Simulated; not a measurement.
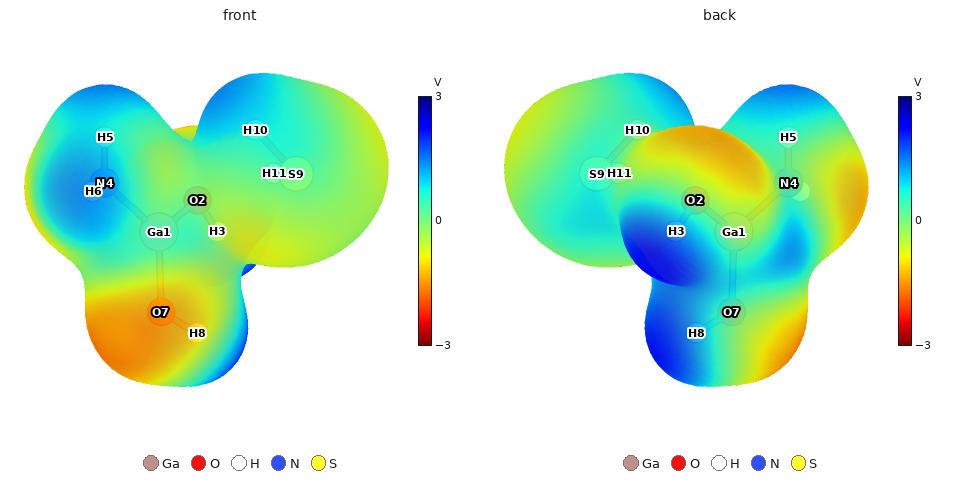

The picture shows: GaH4NO2···H2S. The electrostatic potential painted on the density surface at 0.002 e/bohr³, seen from the front and from behind; the colour scale runs from red (negative) to blue (positive).

Level of theory: RKS PBE-D4/def2-SVP.

```xyz
11

Ga    0.0126   -0.2453   -0.0166
O    -0.0214   -0.6104    1.7509
H    -0.8992   -0.8831    2.0726
N     1.6414   -0.1570   -0.8126
H     2.4783   -0.0845   -0.2341
H     1.7563    0.3460   -1.6928
O    -1.4636   -0.2694   -1.0513
H    -2.2811   -0.1359   -0.5463
S    -0.1019    2.8235    1.5905
H     1.2115    2.7070    1.2595
H    -0.0778    1.5573    2.1580
```

> Which sites attract a positive test charge, and which a negative one?

A positive charge is drawn to the negative regions and a negative charge to the positive ones. The most negative region (about −1.6 V) lies over O7, the most positive (about +2.3 V) over H3. O7 is a likely acceptor of a hydrogen bond.

Cost: the PBE-D4/def2-SVP relaxation behind this (11 atoms in its input) needed 9.2 s on 4 threads of AMD EPYC 9R45 (Zen 5), with a peak memory of 0.21 GiB. The host was shared, so the time is rough. The program was a development build.
